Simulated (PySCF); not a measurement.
# C₃H₈FNSi: core binding energies at several levels of theory

Aim: compute the core binding energies of C₃H₈FNSi (`F[Si@H]1CCCN1`) at several levels, and see how far they spread and what each costs.

Computed with PySCF 2.14.0, with density-fitted response routines of our own, on a single molecule in the gas phase. Atoms are numbered from 0 throughout.

## (1) The molecule as given

14 atoms, charge 0, multiplicity 1; geometry from: GFN2-xTB. The atoms were then displaced at random by about 0.01 Å, so the start is not that level's minimum.

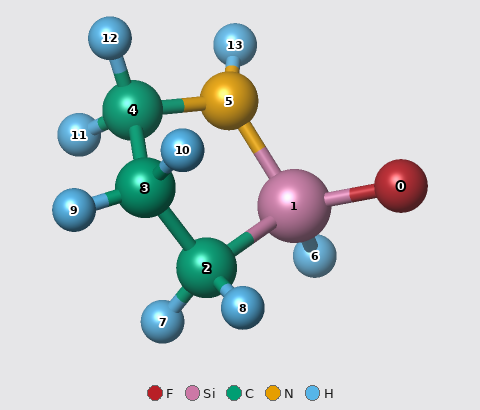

As it starts; fluorine red, silicon pink, carbon teal, nitrogen amber, hydrogen blue, atoms numbered.

## (2) Relaxing the molecule at PBE0-D3(BJ)/def2-SVP

Job settings and geometry (Å):

```
{"job": {"xc": "PBE0", "basis": "def2-SVP", "d3": "d3bj", "grid": 1, "shake": 0.01, "kind": "geom"}, "charge": 0, "multiplicity": 1}
F      0.760980     2.277270     1.351070
Si     0.410780     1.470420    -0.005300
C      1.255370    -0.210830    -0.155910
C      0.225230    -1.203930     0.270400
C     -1.160900    -0.658260    -0.189040
N     -1.136300     0.772020     0.126480
H      0.683400     2.434180    -1.062820
H      1.585270    -0.388620    -1.184960
H      2.166000    -0.317040     0.482980
H      0.360540    -2.203740    -0.128540
H      0.175910    -1.283810     1.370790
H     -1.293700    -0.824580    -1.248070
H     -2.011340    -1.122320     0.345450
H     -2.028400     1.244160     0.019710
```

Run with:

```console
$ OMP_NUM_THREADS=1 python probes_run.py task.json out
```

This one command runs all jobs of the session in turn.

The log of the run:

```text
step   0  E = -562.60055665  max force = 0.040483
step   1  E = -562.60565920  max force = 0.006858
step   2  E = -562.60621555  max force = 0.002288
step   3  E = -562.60634394  max force = 0.001282
step   4  E = -562.60639069  max force = 0.000926
step   5  E = -562.60643636  max force = 0.000697
step   6  E = -562.60645558  max force = 0.000580
step   7  E = -562.60646817  max force = 0.000399
optimisation converged
```

Run time: 87 s. Hardware: 1 thread of Arm Neoverse N1, shared host; peak memory 0.51 GiB.

Relaxation path:

| step | energy from step 0 (eV) | largest force component (eV/Å) |
| --- | --- | --- |
| 0 | 0.0000 | 2.0817 |
| 1 | -0.1388 | 0.3527 |
| 2 | -0.1540 | 0.1177 |
| 3 | -0.1575 | 0.0659 |
| 4 | -0.1588 | 0.0476 |
| 5 | -0.1600 | 0.0358 |
| 6 | -0.1605 | 0.0298 |
| 7 | -0.1609 | 0.0205 |

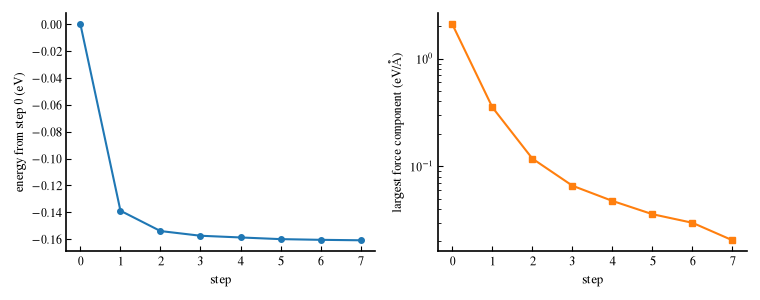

Energy and force, step by step.

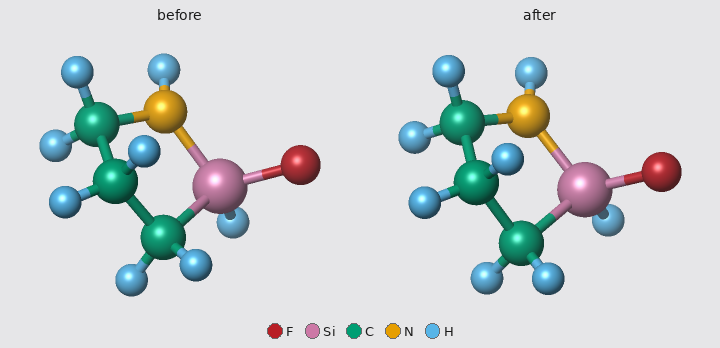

Before and after, at one scale.

Close pairs (by a distance rule), those that changed most:

| bond | before (Å) | after (Å) | change (Å) |
| --- | --- | --- | --- |
| C2–C3 | 1.493 | 1.538 | +0.045 |
| Si1–H6 | 1.457 | 1.487 | +0.031 |
| C4–H11 | 1.080 | 1.109 | +0.029 |
| C3–C4 | 1.559 | 1.533 | -0.026 |
| C2–H8 | 1.117 | 1.100 | -0.018 |
| F0–Si1 | 1.617 | 1.634 | +0.018 |
| C3–H9 | 1.085 | 1.102 | +0.017 |
| Si1–C2 | 1.887 | 1.872 | -0.015 |

The final coordinates are the input of the step that follows.

| at the end point | value |
| --- | --- |
| point group (found at 0.08 Å tolerance) | C1 |
| rotational constants (GHz, main isotopes) | 4.829, 2.430, 1.992 |
| dipole moment (D) | 2.23 |

## (3) Core-electron binding energies: SCAN, X2C

Job settings and geometry (Å):

```
{"job": {"kind": "xps"}, "charge": 0, "multiplicity": 1}
F      0.766093     1.986938     1.654921
Si     0.310507     1.396348     0.200727
C      1.095995    -0.263571    -0.162709
C      0.016938    -1.230150     0.354238
C     -1.365333    -0.662490     0.012951
N     -1.287706     0.778634     0.189051
H      0.554850     2.533630    -0.726091
H      1.234420    -0.370947    -1.252755
H      2.074476    -0.424643     0.312381
H      0.132242    -2.246920    -0.053478
H      0.105116    -1.311577     1.450477
H     -1.636529    -0.932475    -1.028391
H     -2.133214    -1.111896     0.666458
H     -2.155464     1.295794     0.155708
```

Level: delta-SCF UKS SCAN, pcX-2 on the ionised atom, pcseg-1 elsewhere, spin-free X2C.

The log of the run:

```text
ground state, core basis on atom 0 (F), 159 functions
  cycle   1  E = -563.78526663  |g| = 8.01e-01
  cycle   2  E = -563.56506108  |g| = 1.40e+00
  cycle   3  E = -563.90251398  |g| = 1.32e-01
  cycle   4  E = -563.90528379  |g| = 6.30e-02
  cycle   5  E = -563.90607353  |g| = 1.22e-02
  cycle   6  E = -563.90609667  |g| = 7.81e-03
  cycle   7  E = -563.90610988  |g| = 1.77e-03
  cycle   8  E = -563.90611161  |g| = 4.21e-04
  E(ground) = -563.94722230 Eh
hole in F 1s of atom 0
  cycle   1  E = -537.58553362  |g| = 2.58e+00
  cycle   2  E = -537.42687305  |g| = 2.17e+00
  cycle   3  E = -538.38558483  |g| = 4.72e-01
  cycle   4  E = -538.37790142  |g| = 4.52e-01
  cycle   5  E = -538.48060411  |g| = 5.79e-02
  cycle   6  E = -538.48189699  |g| = 2.85e-02
  cycle   7  E = -538.48233883  |g| = 5.98e-03
  cycle   8  E = -538.48235587  |g| = 2.15e-03
  cycle   9  E = -538.48235869  |g| = 4.94e-04
  E(ion) = -538.53011284 Eh   <S^2> = 0.7569   hole on atom = 1.000   binding energy = 691.635 eV
ground state, core basis on atom 1 (Si), 170 functions
  cycle   1  E = -563.96681066  |g| = 3.08e-01
  cycle   2  E = -563.96312206  |g| = 1.92e-01
  cycle   3  E = -563.96426918  |g| = 1.68e-01
  cycle   4  E = -563.96875365  |g| = 1.52e-02
  cycle   5  E = -563.96878900  |g| = 3.71e-03
  cycle   6  E = -563.96879366  |g| = 8.43e-04
  cycle   7  E = -563.96879321  |g| = 2.29e-04
  E(ground) = -563.96523876 Eh
hole in Si 1s of atom 1
  cycle   1  E = -495.01990184  |g| = 4.35e+00
  cycle   2  E = -494.92962467  |g| = 2.26e+00
  cycle   3  E = -495.56744851  |g| = 9.69e-01
  cycle   4  E = -496.01143180  |g| = 3.73e-01
  cycle   5  E = -496.05787253  |g| = 1.51e-01
  cycle   6  E = -496.06804796  |g| = 3.07e-02
  cycle   7  E = -496.06830928  |g| = 1.83e-02
  cycle   8  E = -496.06846854  |g| = 6.29e-03
  cycle   9  E = -496.06847941  |g| = 3.34e-03
  cycle  10  E = -496.06848391  |g| = 5.59e-04
  cycle  11  E = -496.06848432  |g| = 1.91e-04
  E(ion) = -496.07384317 Eh   <S^2> = 0.7522   hole on atom = 1.000   binding energy = 1847.419 eV
hole in Si 2p of atom 1
  cycle   1  E = -559.68273102  |g| = 1.24e+00
  cycle   2  E = -559.44752041  |g| = 1.23e+00
  cycle   3  E = -559.92266066  |g| = 3.97e-01
  cycle   4  E = -559.99248275  |g| = 1.39e-01
  cycle   5  E = -559.99931513  |g| = 5.02e-02
  cycle   6  E = -560.00052691  |g| = 1.38e-02
  cycle   7  E = -560.00059004  |g| = 8.64e-03
  cycle   8  E = -560.00061694  |g| = 2.50e-03
  cycle   9  E = -560.00061929  |g| = 6.75e-04
  cycle  10  E = -560.00061986  |g| = 1.35e-04
  E(ion) = -560.00882949 Eh   <S^2> = 0.7517   hole on atom = 1.003   binding energy = 107.659 eV
  2p3/2 = 107.419 eV   2p1/2 = 108.044 eV
ground state, core basis on atom 2 (C), 159 functions
  cycle   1  E = -563.86252247  |g| = 6.50e-02
  cycle   2  E = -563.86245481  |g| = 3.98e-02
  cycle   3  E = -563.86266982  |g| = 2.66e-02
  cycle   4  E = -563.86278198  |g| = 6.91e-03
  cycle   5  E = -563.86279357  |g| = 1.01e-03
  cycle   6  E = -563.86279336  |g| = 3.66e-04
  E(ground) = -563.90041899 Eh
hole in C 1s of atom 2
  cycle   1  E = -552.62472812  |g| = 1.51e+00
  cycle   2  E = -551.89758551  |g| = 1.86e+00
  cycle   3  E = -553.14560378  |g| = 3.55e-01
  cycle   4  E = -553.18280860  |g| = 1.97e-01
  cycle   5  E = -553.19622641  |g| = 5.87e-02
  cycle   6  E = -553.19736447  |g| = 1.30e-02
  cycle   7  E = -553.19740043  |g| = 1.02e-02
  cycle   8  E = -553.19744667  |g| = 2.76e-03
  cycle   9  E = -553.19745054  |g| = 1.15e-03
  cycle  10  E = -553.19745126  |g| = 5.90e-04
  cycle  11  E = -553.19745159  |g| = 1.33e-04
  E(ion) = -553.23428363 Eh   <S^2> = 0.7686   hole on atom = 1.000   binding energy = 290.240 eV
ground state, core basis on atom 3 (C), 159 functions
  cycle   1  E = -563.86246958  |g| = 5.78e-02
  cycle   2  E = -563.86243076  |g| = 2.08e-02
  cycle   3  E = -563.86243970  |g| = 2.01e-02
  cycle   4  E = -563.86253681  |g| = 1.51e-03
  cycle   5  E = -563.86253831  |g| = 5.34e-04
  cycle   6  E = -563.86253734  |g| = 6.05e-05
  E(ground) = -563.89994784 Eh
hole in C 1s of atom 3
  cycle   1  E = -552.60819106  |g| = 1.51e+00
  cycle   2  E = -551.84847731  |g| = 1.89e+00
  cycle   3  E = -553.12851262  |g| = 3.38e-01
  cycle   4  E = -553.17004958  |g| = 1.13e-01
  cycle   5  E = -553.17381595  |g| = 6.12e-02
  cycle   6  E = -553.17539450  |g| = 8.30e-03
  cycle   7  E = -553.17543301  |g| = 4.08e-03
  cycle   8  E = -553.17544235  |g| = 2.26e-03
  cycle   9  E = -553.17544421  |g| = 1.27e-03
  cycle  10  E = -553.17544566  |g| = 6.74e-04
  cycle  11  E = -553.17544512  |g| = 1.50e-04
  E(ion) = -553.21224091 Eh   <S^2> = 0.7699   hole on atom = 1.000   binding energy = 290.827 eV
ground state, core basis on atom 4 (C), 159 functions
  cycle   1  E = -563.86272125  |g| = 5.79e-02
  cycle   2  E = -563.86269576  |g| = 1.98e-02
  cycle   3  E = -563.86270374  |g| = 1.91e-02
  cycle   4  E = -563.86279509  |g| = 1.49e-03
  cycle   5  E = -563.86279425  |g| = 6.60e-04
  cycle   6  E = -563.86279571  |g| = 6.80e-05
  E(ground) = -563.89998746 Eh
hole in C 1s of atom 4
  cycle   1  E = -552.58357946  |g| = 1.51e+00
  cycle   2  E = -551.66053312  |g| = 2.00e+00
  cycle   3  E = -553.09723208  |g| = 3.45e-01
  cycle   4  E = -553.14087222  |g| = 1.24e-01
  cycle   5  E = -553.14493143  |g| = 7.45e-02
  cycle   6  E = -553.14683461  |g| = 1.40e-02
  cycle   7  E = -553.14690159  |g| = 8.18e-03
  cycle   8  E = -553.14693969  |g| = 2.50e-03
  cycle   9  E = -553.14694706  |g| = 1.59e-03
  cycle  10  E = -553.14694887  |g| = 9.77e-04
  cycle  11  E = -553.14694805  |g| = 1.30e-04
  E(ion) = -553.18317015 Eh   <S^2> = 0.7714   hole on atom = 1.000   binding energy = 291.619 eV
ground state, core basis on atom 5 (N), 159 functions
  cycle   1  E = -563.87658113  |g| = 7.40e-02
  cycle   2  E = -563.87652613  |g| = 2.58e-02
  cycle   3  E = -563.87645794  |g| = 3.17e-02
  cycle   4  E = -563.87666089  |g| = 4.25e-03
  cycle   5  E = -563.87666577  |g| = 5.82e-04
  cycle   6  E = -563.87666520  |g| = 1.88e-04
  E(ground) = -563.91213748 Eh
hole in N 1s of atom 5
  cycle   1  E = -548.30388133  |g| = 1.87e+00
  cycle   2  E = -547.58212683  |g| = 2.13e+00
  cycle   3  E = -548.95308976  |g| = 4.13e-01
  cycle   4  E = -548.99477892  |g| = 2.27e-01
  cycle   5  E = -549.01107060  |g| = 7.31e-02
  cycle   6  E = -549.01270376  |g| = 1.84e-02
  cycle   7  E = -549.01285899  |g| = 5.71e-03
  cycle   8  E = -549.01287629  |g| = 1.70e-03
  cycle   9  E = -549.01287768  |g| = 7.18e-04
  cycle  10  E = -549.01287814  |g| = 2.76e-04
  E(ion) = -549.04750406 Eh   <S^2> = 0.7650   hole on atom = 1.000   binding energy = 404.487 eV
```

Wall time 1.7 min (1 thread of Arm Neoverse N1, shared host); peak memory 0.61 GiB.

Binding energies by hole, beside the orbital energy of the ground state; the difference holds orbital relaxation and, for a density functional, its self-interaction error:

| hole | stands for | environment | ΔSCF (eV; 2p as the shell's mean) | −ε (eV) | ⟨S²⟩ |
| --- | --- | --- | --- | --- | --- |
| F1s on F0 | F0 | fluorine bonded to Si | 691.63 | 665.8 | 0.757 |
| Si1s on Si1 | Si1 | silicon bonded to C, F, N, H, in a 5-membered ring | 1847.42 | 1794.0 | 0.752 |
| Si2p on Si1 | Si1 | silicon bonded to C, F, N, H, in a 5-membered ring | 107.63 | 96.7 | 0.752 |
| C1s on C2 | C2 | sp3 CH2 bonded to Si | 290.24 | 273.4 | 0.769 |
| C1s on C3 | C3 | sp3 CH2 in a ring | 290.83 | 273.9 | 0.770 |
| C1s on C4 | C4 | sp3 CH2 bonded to N | 291.62 | 274.6 | 0.771 |
| N1s on N5 | N5 | nitrogen bonded to C, Si, H, in a 5-membered ring | 404.49 | 385.6 | 0.765 |

With the spin-orbit splitting: Si1 2p3/2 107.42, 2p1/2 108.04 eV. The table gives each 2p level as the mean over the whole 2p shell (two parts 2p3/2, one part 2p1/2), which differs a little from the single hole in the log.

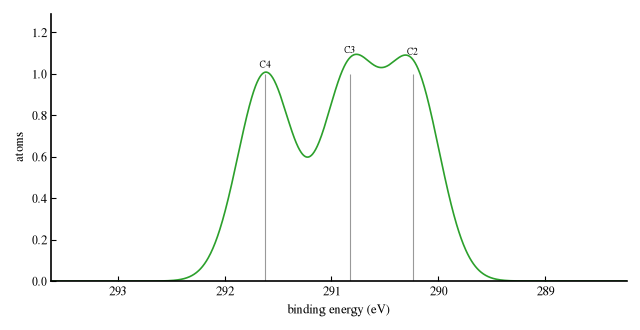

The C1s photoelectron lines, weighted by the number of atoms. Lines are broadened to a width of 0.60 eV (Gaussian).

## (4) Core holes by ΔSCF: B3LYP, X2C

Settings changed since step 3:

```diff
@@ -1,2 +1,2 @@
-{"job": {"kind": "xps"}, "charge": 0, "multiplicity": 1}
+{"job": {"kind": "xps", "xc": "B3LYP"}, "charge": 0, "multiplicity": 1}
 F      0.766093     1.986938     1.654921
```

Method: delta-SCF UKS B3LYP, pcX-2 on the ionised atom, pcseg-1 elsewhere, spin-free X2C.

The log of the run:

```text
ground state, core basis on atom 0 (F), 159 functions
  cycle   1  E = -563.95358191  |g| = 7.20e-01
  cycle   2  E = -563.81906192  |g| = 1.18e+00
  cycle   3  E = -564.04769147  |g| = 8.65e-02
  cycle   4  E = -564.04879635  |g| = 4.60e-02
  cycle   5  E = -564.04924051  |g| = 7.55e-03
  cycle   6  E = -564.04924935  |g| = 3.83e-03
  cycle   7  E = -564.04925261  |g| = 4.45e-04
  E(ground) = -564.04919787 Eh
hole in F 1s of atom 0
  cycle   1  E = -537.73826400  |g| = 2.60e+00
  cycle   2  E = -537.73644729  |g| = 2.11e+00
  cycle   3  E = -538.59925417  |g| = 3.46e-01
  cycle   4  E = -538.59504949  |g| = 3.18e-01
  cycle   5  E = -538.64223391  |g| = 2.97e-02
  cycle   6  E = -538.64254812  |g| = 1.33e-02
  cycle   7  E = -538.64264201  |g| = 2.60e-03
  cycle   8  E = -538.64264524  |g| = 5.42e-04
  cycle   9  E = -538.64264401  |g| = 1.81e-04
  E(ion) = -538.64297908 Eh   <S^2> = 0.7546   hole on atom = 1.000   binding energy = 691.338 eV
ground state, core basis on atom 1 (Si), 170 functions
  cycle   1  E = -564.07715737  |g| = 1.81e-01
  cycle   2  E = -564.07631399  |g| = 1.12e-01
  cycle   3  E = -564.07729521  |g| = 7.46e-02
  cycle   4  E = -564.07816726  |g| = 1.07e-02
  cycle   5  E = -564.07818361  |g| = 1.99e-03
  cycle   6  E = -564.07818545  |g| = 4.40e-04
  E(ground) = -564.07773217 Eh
hole in Si 1s of atom 1
  cycle   1  E = -495.16811846  |g| = 4.39e+00
  cycle   2  E = -495.36039607  |g| = 2.10e+00
  cycle   3  E = -495.92883299  |g| = 7.99e-01
  cycle   4  E = -496.18940103  |g| = 3.29e-01
  cycle   5  E = -496.22834105  |g| = 1.04e-01
  cycle   6  E = -496.23327643  |g| = 1.45e-02
  cycle   7  E = -496.23334232  |g| = 9.02e-03
  cycle   8  E = -496.23337791  |g| = 1.64e-03
  cycle   9  E = -496.23337838  |g| = 8.42e-04
  cycle  10  E = -496.23337848  |g| = 1.30e-04
  E(ion) = -496.23297444 Eh   <S^2> = 0.7516   hole on atom = 1.000   binding energy = 1846.150 eV
hole in Si 2p of atom 1
  cycle   1  E = -559.80046612  |g| = 1.23e+00
  cycle   2  E = -559.72618971  |g| = 1.09e+00
  cycle   3  E = -560.07882175  |g| = 3.03e-01
  cycle   4  E = -560.11597260  |g| = 1.05e-01
  cycle   5  E = -560.11976229  |g| = 3.31e-02
  cycle   6  E = -560.12028135  |g| = 7.88e-03
  cycle   7  E = -560.12030733  |g| = 1.93e-03
  cycle   8  E = -560.12030908  |g| = 7.60e-04
  cycle   9  E = -560.12030887  |g| = 2.57e-04
  E(ion) = -560.11992184 Eh   <S^2> = 0.7518   hole on atom = 1.002   binding energy = 107.698 eV
  2p3/2 = 107.452 eV   2p1/2 = 108.074 eV
ground state, core basis on atom 2 (C), 159 functions
  cycle   1  E = -563.99862250  |g| = 4.82e-02
  cycle   2  E = -563.99855559  |g| = 3.37e-02
  cycle   3  E = -563.99873049  |g| = 1.87e-02
  cycle   4  E = -563.99879388  |g| = 3.46e-03
  cycle   5  E = -563.99879581  |g| = 5.35e-04
  cycle   6  E = -563.99879617  |g| = 1.83e-04
  E(ground) = -563.99824178 Eh
hole in C 1s of atom 2
  cycle   1  E = -552.76567561  |g| = 1.52e+00
  cycle   2  E = -552.20325527  |g| = 1.77e+00
  cycle   3  E = -553.29833704  |g| = 2.79e-01
  cycle   4  E = -553.32455135  |g| = 1.23e-01
  cycle   5  E = -553.32979614  |g| = 3.39e-02
  cycle   6  E = -553.33022322  |g| = 4.78e-03
  cycle   7  E = -553.33023404  |g| = 2.52e-03
  cycle   8  E = -553.33023723  |g| = 1.09e-03
  cycle   9  E = -553.33023869  |g| = 6.11e-04
  cycle  10  E = -553.33023976  |g| = 1.71e-04
  E(ion) = -553.32977692 Eh   <S^2> = 0.7599   hole on atom = 1.000   binding energy = 290.304 eV
ground state, core basis on atom 3 (C), 159 functions
  cycle   1  E = -563.99828052  |g| = 4.30e-02
  cycle   2  E = -563.99825691  |g| = 1.88e-02
  cycle   3  E = -563.99828869  |g| = 1.44e-02
  cycle   4  E = -563.99833745  |g| = 8.65e-04
  cycle   5  E = -563.99833628  |g| = 2.71e-04
  E(ground) = -563.99782665 Eh
hole in C 1s of atom 3
  cycle   1  E = -552.74851811  |g| = 1.52e+00
  cycle   2  E = -552.16206390  |g| = 1.80e+00
  cycle   3  E = -553.27705231  |g| = 2.73e-01
  cycle   4  E = -553.30526284  |g| = 7.41e-02
  cycle   5  E = -553.30701521  |g| = 3.70e-02
  cycle   6  E = -553.30759696  |g| = 4.20e-03
  cycle   7  E = -553.30760764  |g| = 2.45e-03
  cycle   8  E = -553.30761023  |g| = 1.14e-03
  cycle   9  E = -553.30761080  |g| = 4.88e-04
  E(ion) = -553.30725141 Eh   <S^2> = 0.7603   hole on atom = 1.000   binding energy = 290.905 eV
ground state, core basis on atom 4 (C), 159 functions
  cycle   1  E = -563.99859706  |g| = 4.37e-02
  cycle   2  E = -563.99856591  |g| = 2.09e-02
  cycle   3  E = -563.99861510  |g| = 1.45e-02
  cycle   4  E = -563.99866573  |g| = 1.26e-03
  cycle   5  E = -563.99866441  |g| = 3.53e-04
  E(ground) = -563.99810681 Eh
hole in C 1s of atom 4
  cycle   1  E = -552.72388279  |g| = 1.52e+00
  cycle   2  E = -552.06812034  |g| = 1.85e+00
  cycle   3  E = -553.24761004  |g| = 2.79e-01
  cycle   4  E = -553.27759291  |g| = 6.91e-02
  cycle   5  E = -553.27913598  |g| = 3.37e-02
  cycle   6  E = -553.27959493  |g| = 4.75e-03
  cycle   7  E = -553.27960493  |g| = 2.55e-03
  cycle   8  E = -553.27960988  |g| = 1.02e-03
  cycle   9  E = -553.27960963  |g| = 4.11e-04
  E(ion) = -553.27904874 Eh   <S^2> = 0.7606   hole on atom = 1.000   binding energy = 291.680 eV
ground state, core basis on atom 5 (N), 159 functions
  cycle   1  E = -564.01142230  |g| = 5.36e-02
  cycle   2  E = -564.01135173  |g| = 2.67e-02
  cycle   3  E = -564.01137094  |g| = 2.51e-02
  cycle   4  E = -564.01149357  |g| = 2.40e-03
  cycle   5  E = -564.01149406  |g| = 3.39e-04
  E(ground) = -564.01083206 Eh
hole in N 1s of atom 5
  cycle   1  E = -548.44896489  |g| = 1.88e+00
  cycle   2  E = -547.87826484  |g| = 2.06e+00
  cycle   3  E = -549.11481483  |g| = 3.20e-01
  cycle   4  E = -549.14340133  |g| = 1.40e-01
  cycle   5  E = -549.14963543  |g| = 4.42e-02
  cycle   6  E = -549.15025410  |g| = 7.84e-03
  cycle   7  E = -549.15028209  |g| = 2.66e-03
  cycle   8  E = -549.15028544  |g| = 7.32e-04
  cycle   9  E = -549.15028662  |g| = 2.79e-04
  E(ion) = -549.14975559 Eh   <S^2> = 0.7586   hole on atom = 1.000   binding energy = 404.390 eV
```

It took 2 min on 1 thread of Arm Neoverse N1, shared host; peak memory 0.73 GiB.

The holes in one table. −ε is the ground-state orbital energy:

| hole | stands for | environment | ΔSCF (eV; 2p as the shell's mean) | −ε (eV) | ⟨S²⟩ |
| --- | --- | --- | --- | --- | --- |
| F1s on F0 | F0 | fluorine bonded to Si | 691.34 | 671.3 | 0.755 |
| Si1s on Si1 | Si1 | silicon bonded to C, F, N, H, in a 5-membered ring | 1846.15 | 1803.5 | 0.752 |
| Si2p on Si1 | Si1 | silicon bonded to C, F, N, H, in a 5-membered ring | 107.66 | 99.3 | 0.752 |
| C1s on C2 | C2 | sp3 CH2 bonded to Si | 290.30 | 276.8 | 0.760 |
| C1s on C3 | C3 | sp3 CH2 in a ring | 290.91 | 277.2 | 0.760 |
| C1s on C4 | C4 | sp3 CH2 bonded to N | 291.68 | 277.9 | 0.761 |
| N1s on N5 | N5 | nitrogen bonded to C, Si, H, in a 5-membered ring | 404.39 | 389.3 | 0.759 |

With the spin-orbit splitting: Si1 2p3/2 107.45, 2p1/2 108.07 eV. The table gives each 2p level as the mean over the whole 2p shell (two parts 2p3/2, one part 2p1/2), which differs a little from the single hole in the log.

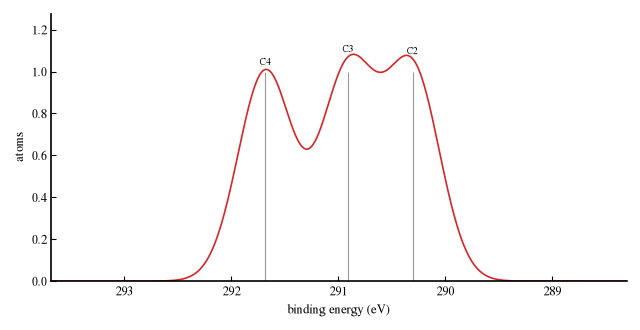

The C1s photoelectron lines, weighted by the number of atoms. Lines are broadened to a width of 0.60 eV (Gaussian).

[end of part 1 of 4]
